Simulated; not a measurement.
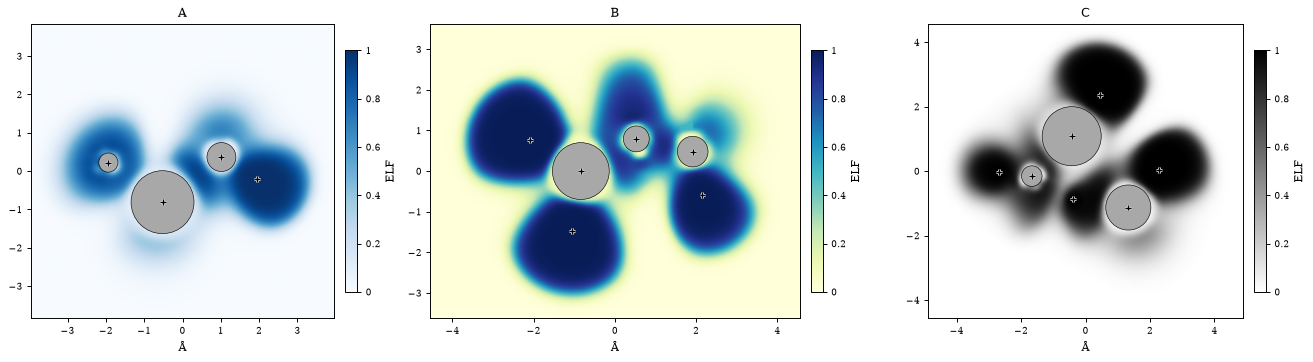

The electron localisation function of 3 systems, each on a plane through atoms (crosses mark nuclei in the plane; grey discs cover the cores).

Method: RKS PBE0-D4/def2-TZVPP.

System 1: CH$_{5}$FGe···H$_{2}$, the plane of atoms C5, Ge1 and F7. The product side of a reaction path; geometry: PBE0-D4/def2-TZVP.

```xyz
10

Ge   -0.2636   -0.4843   -1.0016
H    -0.2580    2.8983    1.0209
H     0.0624   -1.5245   -2.0860
H    -1.7241   -0.0125   -1.0872
C     0.2726   -1.0255    0.7780
H     0.0787    2.6189    0.4150
F     0.7033    0.9188   -1.4021
H    -0.2871   -1.9099    1.0885
H     0.0787   -0.2186    1.4850
H     1.3371   -1.2607    0.7893
```

System 2: CH$_{5}$NSi···CH$_{4}$, the plane of atoms H6, Si1 and H7. The product side of a reaction path; geometry: PBE0-D4/def2-TZVP.

```xyz
13

Si    0.0015   -0.4704    1.4081
C     0.0726    2.4741   -0.5077
N     0.5341   -1.5554    0.3904
C    -0.0203   -2.4388   -0.5785
H     0.4898    1.5813   -0.9740
H     0.9779    0.2392    2.2563
H    -1.4096   -0.0530    1.6562
H     0.1186    3.3047   -1.2118
H    -0.9677    2.2955   -0.2337
H     0.6505    2.7268    0.3818
H     0.4069   -2.2266   -1.5661
H    -1.1146   -2.4044   -0.6750
H     0.2604   -3.4730   -0.3460
```

System 3: GaH$_{6}$NSi, the plane of atoms H4, Ga1 and H5. A transition-state structure; geometry: PBE0-D4/def2-TZVP.

```xyz
9

Ga   -1.3577   -0.2505   -0.6372
Si    1.0778    0.7774    0.3585
N    -0.7643   -1.7550    0.0293
H     0.2828   -0.7611    0.3098
H    -2.1146    0.9174   -1.3087
H     2.3499    0.6759   -0.4070
H     0.3847    2.0096   -0.1551
H     1.3751    1.0454    1.7917
H    -1.2336   -2.6592    0.0186
```

Q: Match each panel to its system.

A: Panel A is system 1, CH$_{5}$FGe···H$_{2}$: the plane holds Ge, C, F and H. Ge–F (1.75 Å): the ELF peaks at about 0.80 in the valence shell of F, 0.5 Å from its nucleus, and is about 0.25 at the midpoint. Panel B is system 2, CH$_{5}$NSi···CH$_{4}$: the plane holds Si, N, C and H. C–N (1.42 Å): the ELF peaks at about 0.90 between the atoms; localised, covalent bonding. Panel C is system 3, GaH$_{6}$NSi: the plane holds Ga, Si, N and H. Ga1···H4 (1.96 Å): the ELF climbs to about 0.95 towards the hydrogen.

Run times: 3 timed runs behind this (PBE0-D4/def2-TZVPP; inputs of 9 to 13 atoms) took 4.9 to 6 s of wall time each, on 4 threads of AMD EPYC or Intel Xeon at 2.5 GHz. Launch command: `dft run in.yaml --threads 4 --pin off --events-out ev --progress --plain --max-ram 9574MiB`. The hosts were shared, and the program was a development build.
